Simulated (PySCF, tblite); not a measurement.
# C₇H₉BrOSi: geometry, infrared bands and NMR shifts

Aim: predict the infrared bands and NMR shifts of C₇H₉BrOSi (`CO[SiH2]c1ccc(Br)cc1`).

Programs: tblite 0.8.0 and PySCF 2.14.0, with density-fitted response routines of our own. Each step states its level of theory. These are calculated values for one molecule in the gas phase, unless marked as measured. Atoms are numbered from 0 throughout.

**1. Starting geometry**

19 atoms, charge 0, multiplicity 1; geometry from: force field or distance geometry start.

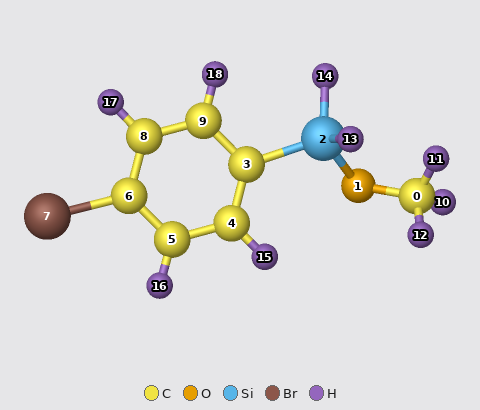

As it starts; carbon yellow, oxygen amber, silicon blue, bromine brown, hydrogen purple, atoms numbered; sticks join atoms by distance.

**2. Geometry optimisation with GFN2-xTB**

Job settings and geometry (Å):

```
{"job": {"kind": "relax", "xc": "GFN2-xTB", "basis": "xTB"}, "charge": 0, "multiplicity": 1}
C      3.552800    -0.295300    -0.439500
O      2.282400     0.184000    -0.821000
Si     1.365400     0.670400     0.546800
C     -0.386200     0.206400     0.179400
C     -0.735400    -0.977400    -0.439200
C     -2.089300    -1.259000    -0.680100
C     -3.064300    -0.348700    -0.268600
Br    -4.926300    -0.710400    -0.565500
C     -2.709100     0.834700     0.378900
C     -1.364400     1.110100     0.608400
H      4.247700    -0.017300    -1.250200
H      3.919900     0.167600     0.498300
H      3.549300    -1.400400    -0.240800
H      1.812000    -0.010700     1.781600
H      1.466700     2.130600     0.823100
H      0.014500    -1.676400    -0.754200
H     -2.380100    -2.181200    -1.175900
H     -3.471000     1.546500     0.703800
H     -1.094400     2.035600     1.107200
```

Launch:

```bash
$ OMP_NUM_THREADS=1 python probes_run.py task.json out
```

The driver reads the jobs from task.json and runs them one after another.

The program printed:

```text
step      E/eV     max force
  0    -801.94541    2.551
  1    -802.09698    1.581
  2    -802.16446    1.166
  3    -802.19018    0.621
  4    -802.21386    0.413
  5    -802.22448    0.360
  6    -802.23905    0.352
  7    -802.25031    0.307
  8    -802.26450    0.383
  9    -802.27710    0.366
 10    -802.28785    0.267
 11    -802.29559    0.262
 12    -802.30284    0.208
 13    -802.30939    0.192
 14    -802.31437    0.179
 15    -802.31892    0.193
 16    -802.32345    0.212
 17    -802.32771    0.178
 18    -802.33179    0.138
 19    -802.33517    0.133
 20    -802.33761    0.147
 21    -802.33947    0.122
 22    -802.34132    0.126
 23    -802.34371    0.148
 24    -802.34660    0.181
 25    -802.34950    0.194
 26    -802.35220    0.171
 27    -802.35490    0.120
 28    -802.35796    0.139
 29    -802.36130    0.136
 30    -802.36412    0.109
 31    -802.36593    0.091
 32    -802.36736    0.105
 33    -802.36882    0.103
 34    -802.36988    0.094
 35    -802.37048    0.077
 36    -802.37115    0.054
 37    -802.37176    0.045
 38    -802.37228    0.067
 39    -802.37284    0.071
 40    -802.37329    0.050
 41    -802.37375    0.042
 42    -802.37425    0.049
 43    -802.37469    0.061
 44    -802.37509    0.058
 45    -802.37555    0.048
 46    -802.37609    0.053
 47    -802.37669    0.063
 48    -802.37723    0.056
 49    -802.37766    0.061
 50    -802.37811    0.064
 51    -802.37876    0.079
 52    -802.37958    0.089
 53    -802.38038    0.056
 54    -802.38101    0.056
 55    -802.38154    0.050
 56    -802.38207    0.076
 57    -802.38255    0.066
 58    -802.38290    0.040
 59    -802.38317    0.039
 60    -802.38344    0.038
 61    -802.38373    0.047
 62    -802.38397    0.038
 63    -802.38414    0.027
 64    -802.38429    0.030
 65    -802.38448    0.039
 66    -802.38472    0.040
 67    -802.38492    0.032
 68    -802.38507    0.024
 69    -802.38522    0.028
 70    -802.38538    0.031
 71    -802.38554    0.035
 72    -802.38568    0.026
 73    -802.38577    0.020
 74    -802.38582    0.021
 75    -802.38588    0.019
 76    -802.38595    0.020
 77    -802.38607    0.021
 78    -802.38623    0.027
 79    -802.38641    0.034
 80    -802.38658    0.029
 81    -802.38675    0.028
 82    -802.38695    0.039
 83    -802.38723    0.038
 84    -802.38755    0.049
 85    -802.38794    0.057
 86    -802.38846    0.058
 87    -802.38924    0.093
 88    -802.39035    0.109
 89    -802.39172    0.101
 90    -802.39239    0.140
 91    -802.39422    0.135
 92    -802.39555    0.131
 93    -802.39838    0.089
 94    -802.39930    0.068
 95    -802.40072    0.064
 96    -802.40089    0.099
 97    -802.40172    0.054
 98    -802.40219    0.052
 99    -802.40309    0.051
100    -802.40360    0.051
101    -802.40414    0.062
102    -802.40454    0.057
103    -802.40482    0.044
104    -802.40510    0.042
105    -802.40543    0.031
106    -802.40573    0.027
107    -802.40588    0.021
108    -802.40596    0.020
109    -802.40604    0.021
110    -802.40612    0.020
111    -802.40623    0.020
112    -802.40635    0.029
113    -802.40646    0.034
114    -802.40655    0.032
115    -802.40663    0.025
116    -802.40671    0.018
117    -802.40681    0.017
118    -802.40690    0.021
119    -802.40697    0.017
120    -802.40703    0.017
121    -802.40708    0.017
122    -802.40715    0.018
123    -802.40726    0.033
124    -802.40743    0.039
125    -802.40770    0.045
126    -802.40806    0.043
127    -802.40845    0.044
128    -802.40875    0.034
129    -802.40889    0.029
130    -802.40894    0.027
131    -802.40900    0.012
132    -802.40902    0.007
```

Step by step: (not every step is listed)

```
step  energy from step 0 (eV)  largest force (eV/Å)
   0                   0.0000                2.5509
   1                  -0.1516                1.5811
   2                  -0.2190                1.1664
   3                  -0.2448                0.6208
   4                  -0.2684                0.4130
   5                  -0.2791                0.3601
   6                  -0.2936                0.3518
   7                  -0.3049                0.3073
   8                  -0.3191                0.3830
  19                  -0.3898                0.1328
  30                  -0.4187                0.1091
  41                  -0.4283                0.0420
  52                  -0.4342                0.0889
  63                  -0.4387                0.0269
  74                  -0.4404                0.0208
  85                  -0.4425                0.0573
  96                  -0.4555                0.0987
 107                  -0.4605                0.0209
 118                  -0.4615                0.0211
 127                  -0.4630                0.0444
 128                  -0.4633                0.0340
 129                  -0.4635                0.0287
 130                  -0.4635                0.0275
 131                  -0.4636                0.0121
 132                  -0.4636                0.0075
```

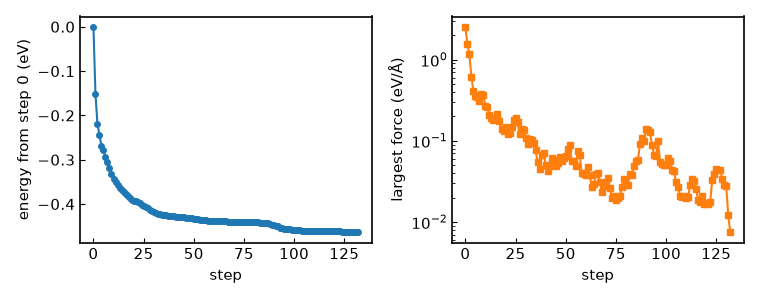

Energy and largest force along the relaxation.

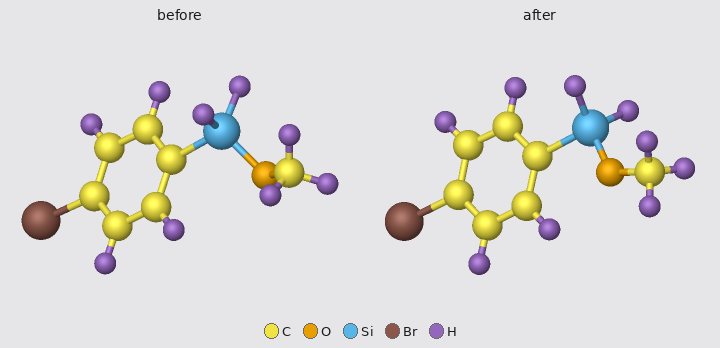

The geometry before (left) and after (right).

Close pairs (by a distance rule), those that changed most:

```
   bond  before (Å)  after (Å)  change (Å)
 O1–Si2       1.717      1.619      -0.098
 C0–H12       1.123      1.090      -0.032
 Si2–C3       1.849      1.880      +0.031
Si2–H14       1.490      1.469      -0.021
  C4–C5       1.404      1.383      -0.020
 C0–H11       1.108      1.092      -0.016
  C0–O1       1.410      1.394      -0.016
  C5–C6       1.396      1.383      -0.013
```

The final coordinates are the input of the step that follows.

**3. Infrared spectrum with GFN2-xTB**

Job settings and geometry (Å):

```
{"job": {"kind": "ir", "xc": "GFN2-xTB", "basis": "xTB"}, "charge": 0, "multiplicity": 1}
C      3.606314    -0.516191    -0.263225
O      2.220176    -0.383612    -0.190821
Si     1.370381     0.826492     0.469515
C     -0.409404     0.302005     0.168184
C     -0.752494    -0.789246    -0.622506
C     -2.073850    -1.141055    -0.831094
C     -3.069052    -0.385226    -0.238282
Br    -4.895750    -0.860672    -0.515375
C     -2.763768     0.708460     0.553198
C     -1.435714     1.039618     0.747325
H      4.030561     0.238920    -0.928668
H      4.062486    -0.404759     0.722616
H      3.832622    -1.508557    -0.654522
H      1.650206     0.956250     1.905101
H      1.659863     2.112969    -0.177811
H      0.029841    -1.375018    -1.079667
H     -2.330792    -1.991391    -1.444787
H     -3.551569     1.289458     1.008864
H     -1.189861     1.890805     1.364494
```

The program printed:

```text
mode    cm-1     km/mol
  1      31.0      0.19
  2      60.1      0.27
  3      72.3      0.20
  4      84.8      0.26
  5     112.7      4.46
  6     180.1      1.80
  7     204.8      2.34
  8     236.7      0.53
  9     272.8      1.16
 10     309.9      5.13
 11     360.9      0.09
 12     434.3      4.64
 13     478.0     13.61
 14     534.4    112.35
 15     598.1      3.87
 16     600.8     30.22
 17     661.7     14.29
 18     707.2     25.02
 19     759.5    279.07
 20     790.3    238.55
 21     794.1     15.31
 22     820.3    230.10
 23     869.6      0.06
 24     915.4      0.15
 25     927.0      0.07
 26     982.1      4.46
 27    1097.3     17.26
 28    1132.7      2.22
 29    1136.8      4.81
 30    1137.6     87.17
 31    1160.9    185.40
 32    1163.8     45.34
 33    1201.4      0.29
 34    1270.3      1.34
 35    1313.5      0.29
 36    1385.0      6.96
 37    1419.1      0.16
 38    1453.9      8.90
 39    1481.2      5.78
 40    1488.5      2.43
 41    1568.3     10.23
 42    1576.3     85.44
 43    2192.1    412.53
 44    2231.2    177.44
 45    2955.5     36.87
 46    2968.6     50.72
 47    2993.8     26.54
 48    3081.0     30.79
 49    3088.6     19.37
 50    3093.8     24.74
 51    3100.4     12.63
```

The strongest bands and the atoms that carry them (share of the mass-weighted mode):

```
cm⁻¹  km/mol                                 atoms
 534   112.3          H13 28 %, H14 28 %, Si2 14 %
 760   279.1           H14 29 %, H13 29 %, O1 18 %
 790   238.6            Si2 40 %, O1 17 %, C0 15 %
 820   230.1                    H13 47 %, H14 47 %
1138    87.2  C0 27 %, H12 26 %, O1 21 %, H11 16 %
1161   185.4             O1 25 %, C3 21 %, C0 14 %
2192   412.5                    H14 54 %, H13 42 %
2231   177.4                    H13 55 %, H14 43 %
```

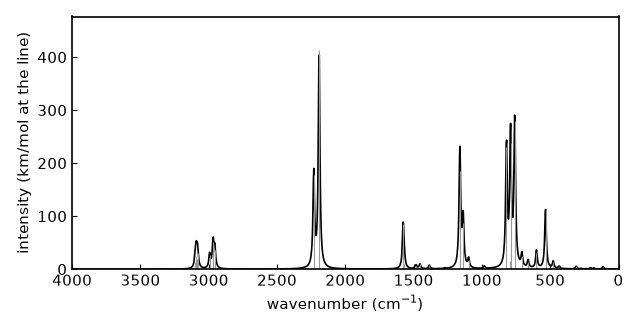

The infrared spectrum from these modes, unscaled. Lines are broadened to a width of 14 cm⁻¹ (Lorentzian).

**4. NMR shieldings: PBE0/pcSseg-1**

The job, as its differences from that of step 3:

```diff
@@ -1,2 +1,2 @@
-{"job": {"kind": "ir", "xc": "GFN2-xTB", "basis": "xTB"}, "charge": 0, "multiplicity": 1}
+{"job": {"kind": "nmr", "xc": "PBE0", "basis": "pcSseg-1"}, "charge": 0, "multiplicity": 1}
 C      3.606314    -0.516191    -0.263225
```

Method: GIAO PBE0/pcSseg-1 NMR shielding, non-relativistic, gas phase.

The program printed:

```text
coarse grid: 77432 points
cycle   1  E = -3209.7975834949  dE =  4.129e-01  |g| = 9.798e-01  |ddm| = 4.456e+00
cycle   2  E = -3209.6566822589  dE =  1.409e-01  |g| = 1.162e+00  |ddm| = 1.710e+00
cycle   3  E = -3209.8910858484  dE = -2.344e-01  |g| = 2.732e-01  |ddm| = 1.319e+00
cycle   4  E = -3209.9039824784  dE = -1.290e-02  |g| = 7.689e-02  |ddm| = 2.685e-01
cycle   5  E = -3209.9050217738  dE = -1.039e-03  |g| = 3.253e-02  |ddm| = 1.061e-01
cycle   6  E = -3209.9052936009  dE = -2.718e-04  |g| = 8.581e-03  |ddm| = 3.696e-02
cycle   7  E = -3209.9053104306  dE = -1.683e-05  |g| = 1.690e-03  |ddm| = 1.020e-02
cycle   8  E = -3209.9053111312  dE = -7.005e-07  |g| = 6.748e-04  |ddm| = 2.630e-03
final grid: 163016 points
cycle   9  E = -3209.9053257148  dE =  2.652e-07  |g| = 1.220e-03  |ddm| = 2.849e-03
cycle  10  E = -3209.9053246681  dE =  1.047e-06  |g| = 2.262e-03  |ddm| = 3.688e-03
cycle  11  E = -3209.9053261405  dE = -1.472e-06  |g| = 9.233e-05  |ddm| = 2.410e-03
cycle  12  E = -3209.9053261423  dE = -1.860e-09  |g| = 2.060e-05  |ddm| = 9.608e-05
cycle  13  E = -3209.9053261424  dE = -9.959e-11  |g| = 4.643e-06  |ddm| = 2.214e-05
converged SCF energy = -3209.9053261424

GIAO shielding tensors (ppm)
atom      isotropic    diamagn.    paramagn.     s11        s22        s33       span
  0 C      132.666     237.963    -105.297    105.628    106.741    185.629     80.001
  1 O      345.453     403.097     -57.644    299.975    366.973    369.412     69.437
  2 Si     378.746     883.376    -504.630    332.650    343.081    460.507    127.857
  3 C       50.780     260.857    -210.078    -44.541      9.297    187.583    232.125
  4 C       45.534     252.188    -206.655    -66.821     27.099    176.323    243.144
  5 C       49.421     250.422    -201.001    -53.980     47.545    154.697    208.676
  6 C       39.472     256.789    -217.317    -53.482     51.692    120.205    173.687
  7 Br    1991.735    3119.804   -1128.069   1492.656   1568.468   2914.082   1421.426
  8 C       50.576     249.070    -198.494    -51.639     47.717    155.649    207.288
  9 C       47.491     254.253    -206.762    -68.153     36.812    173.814    241.968
 10 H       27.761      26.536       1.226     23.731     25.120     34.433     10.702
 11 H       27.845      26.457       1.389     23.584     25.471     34.481     10.898
 12 H       27.497      27.063       0.434     22.739     25.601     34.151     11.412
 13 H       26.379      31.082      -4.703     22.628     25.514     30.995      8.367
 14 H       26.342      30.902      -4.560     22.799     25.397     30.830      8.031
 15 H       23.760      33.781     -10.021     18.720     22.806     29.755     11.035
 16 H       23.916      30.409      -6.493     18.848     22.779     30.122     11.273
 17 H       24.006      29.689      -5.683     18.968     23.110     29.939     10.970
 18 H       24.243      32.358      -8.115     20.169     23.768     28.791      8.622
```

Run time: 2.3 min. Hardware: 1 thread of Arm Neoverse N1, shared host; peak memory 1.1 GiB.

The references, computed at this level on geometries of the same kind, shield at (ppm): 1H TMS 31.72, 13C TMS 186.9, 29Si TMS 349.2, 17O H2O 336.1, 79Br HBr 2622. Their shielding less the atom's gives the shift. The references are single molecules in the gas phase, so shifts against H2O, NH3, PH3, H3PO4 or CFCl3 are not on the usual liquid scales and can be off by tens of ppm. Atoms listed in one row are averaged.

```
        atoms                              environment  σ (ppm)  δ (ppm)  δ scaled to CDCl3
           C6          aromatic carbon bearing bromine     39.5    147.5              127.1
       C4, C9                              aromatic CH     46.5    140.4              135.1
       C5, C8                              aromatic CH     50.0    136.9              131.7
           C3              substituted aromatic carbon     50.8    136.1              131.0
           C0                methyl carbon bonded to O    132.7     54.3               51.0
     H16, H17               hydrogen on an aromatic CH    23.96     7.76               7.42
     H15, H18               hydrogen on an aromatic CH    24.00     7.72               7.38
     H13, H14     hydrogen on a silicon bonded to C, O    26.36     5.36                  –
H10, H11, H12  hydrogen on a methyl carbon bonded to O    27.70     4.02               3.89
           O1                   oxygen bonded to C, Si    345.5     -9.4                  –
          Si2              silicon bonded to C, O, 2 H    378.7    -29.6                  –
          Br7                      bromine bonded to C     1992      630                  –
```

The scaled column applies a straight-line fit of computed shieldings to shifts measured in CDCl3, with any fitted terms for Cl, Br or S neighbours (root-mean-square error 0.16 ppm for H, 1.9 ppm for C).

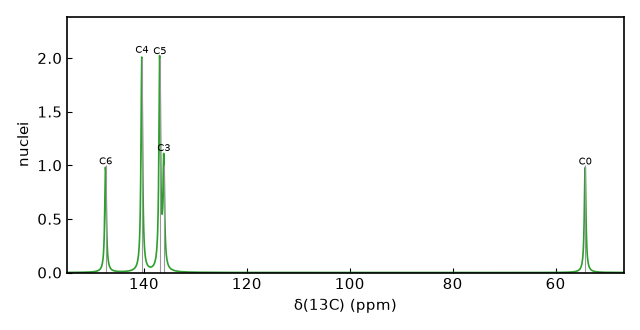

13C lines at the computed shifts, without couplings. Lines are broadened to a width of 0.37 ppm (Lorentzian).

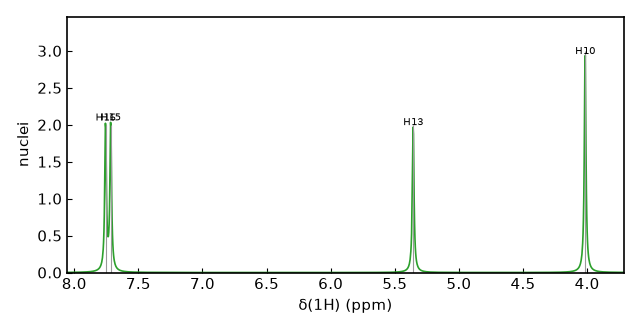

1H lines at the computed shifts, without couplings. Lines are broadened to a width of 0.01 ppm (Lorentzian).

Charges from the same density, by scheme (e):

```
 atoms  Mulliken    IAO  Hirshfeld  ESP fit
    C0      0.00  -0.20      -0.03    -0.25
    O1     -0.65  -0.64      -0.22    -0.28
   Si2      0.88   1.01       0.39     0.51
    C3     -0.36  -0.29      -0.10    -0.02
C4, C9     -0.07  -0.13      -0.04    -0.27
C5, C8      0.09  -0.16      -0.06     0.15
    C6     -0.26  -0.05       0.00    -0.32
   Br7     -0.10   0.00      -0.02    -0.03
```

Hirshfeld charges:

C0 -0.03; O1 -0.22; Si2 0.39; C3 -0.10; C4 -0.04; C5 -0.06; C6 0.00; Br7 -0.02; C8 -0.06; C9 -0.04; H10 0.04; H11 0.04; H12 0.05; H13 -0.09; H14 -0.09; H15 0.05; H16 0.05; H17 0.05; H18 0.05

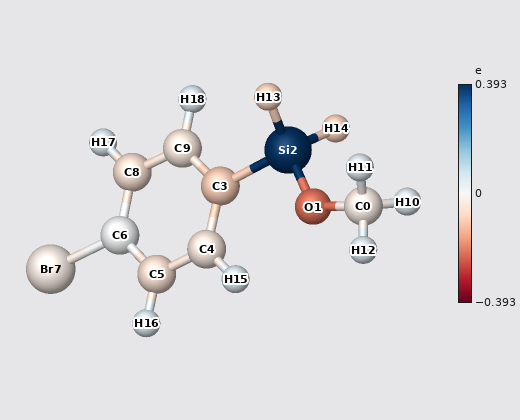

Hirshfeld charges, as colours on the atoms.

Mayer bond orders: C0–O1 0.90, O1–Si2 0.99, Si2–C3 0.86, C3–C4 1.42, C4–C5 1.42, C5–C6 1.35, C6–Br7 1.06, C6–C8 1.35, C8–C9 1.44, C9–C3 1.41.

Ring of atoms C3, C4, C5, C6, C8, C9: NICS(0) -8.3, NICS(1) -11.0, NICS(1)zz -27.0 ppm (means of both faces).

The fields below are evaluated on a grid from the run's orbitals.

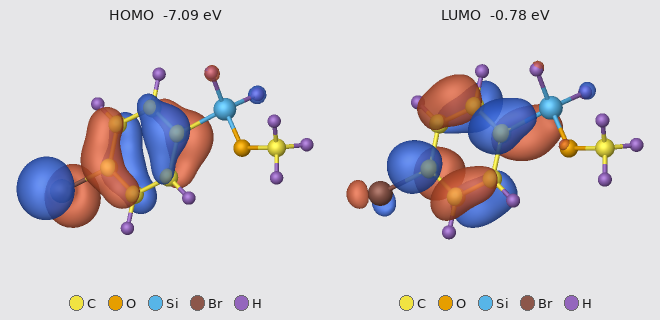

PBE0/pcSseg-1 orbitals near the gap, drawn at the value that encloses 70 % of each; the two colours are the two signs.

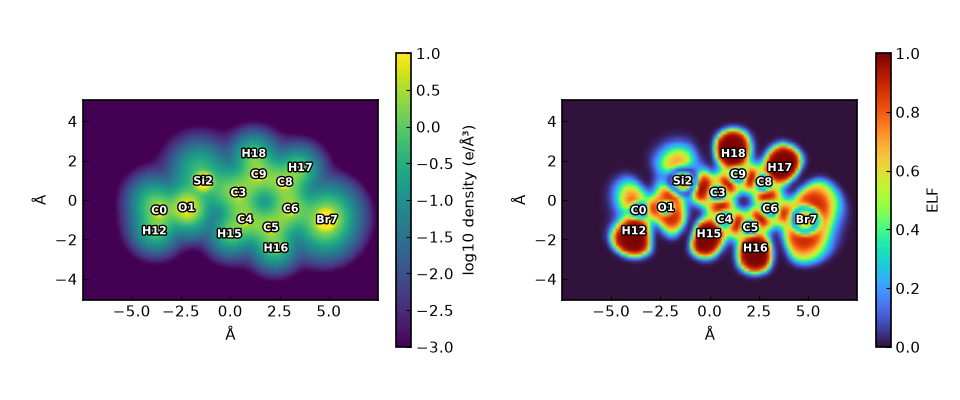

Density (left) and ELF (right) in a plane through or near 15 of the atoms.

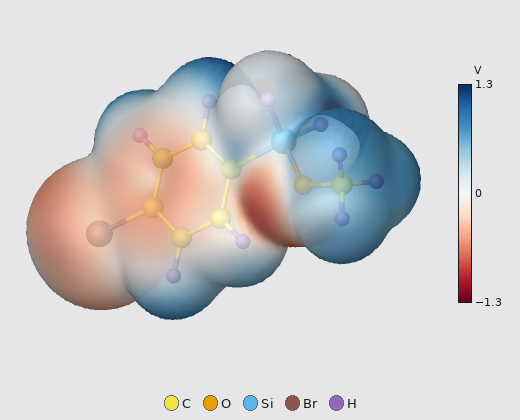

The potential that a unit positive charge feels on the 0.002 e/bohr³ surface, from -0.74 V near O1 to 1.30 V near H18.

**5. Results**

| quantity | value |
| --- | --- |
| strongest single infrared mode (GFN2-xTB) | 2192 cm⁻¹, 413 km/mol |
| zero-point energy (GFN2-xTB) | 85.0 kcal/mol |
| 13C shifts against TMS (PBE0/pcSseg-1, means over atoms taken as alike) | 147.5, 140.4, 136.9, 136.1, 54.3 ppm |
| 1H shifts against TMS (PBE0/pcSseg-1, means over atoms taken as alike) | 7.76, 7.72, 5.36, 4.02 ppm |
| 17O shifts against H2O (PBE0/pcSseg-1) | -9.4 ppm |
| 29Si shifts against TMS (PBE0/pcSseg-1) | -29.6 ppm |
| 79Br shifts against HBr (PBE0/pcSseg-1) | 630 ppm |
| surface potential, least and greatest | -0.74 V and 1.30 V |

**Reading.** Over 132 steps the energy fell by 0.464 eV; of the close pairs, O1–Si2 changed most, 1.717 to 1.619 Å. All 51 modes are real, so the xTB geometry is a minimum. The strongest single mode, at 2192 cm⁻¹, moves mainly H14 and H13. GFN2-xTB is a fitted tight-binding method: band positions and strengths are rough. Its intensities can rank the bands wrongly. C6 stands next to heavy halogen, whose spin-orbit shielding this run leaves out, so the computed shift lies too far downfield, most of all for carbon beside Br or I. At PBE0/pcSseg-1: The largest span, 1421 ppm, is at Br7, where the paramagnetic term is -1128 ppm. NICS(1)zz of -27 ppm above the planar ring from C3 marks a diatropic (aromatic) ring current. At PBE0/pcSseg-1, counted by nearest atom on the grid, the HOMO lies on Br7 34 %; C3, C6 about 18 % each, the LUMO on C3, C6 about 24 % each; C5, C9 about 10 % each. Spin-orbit coupling is left out, which matters for shieldings and couplings at and beside the heavy atoms.
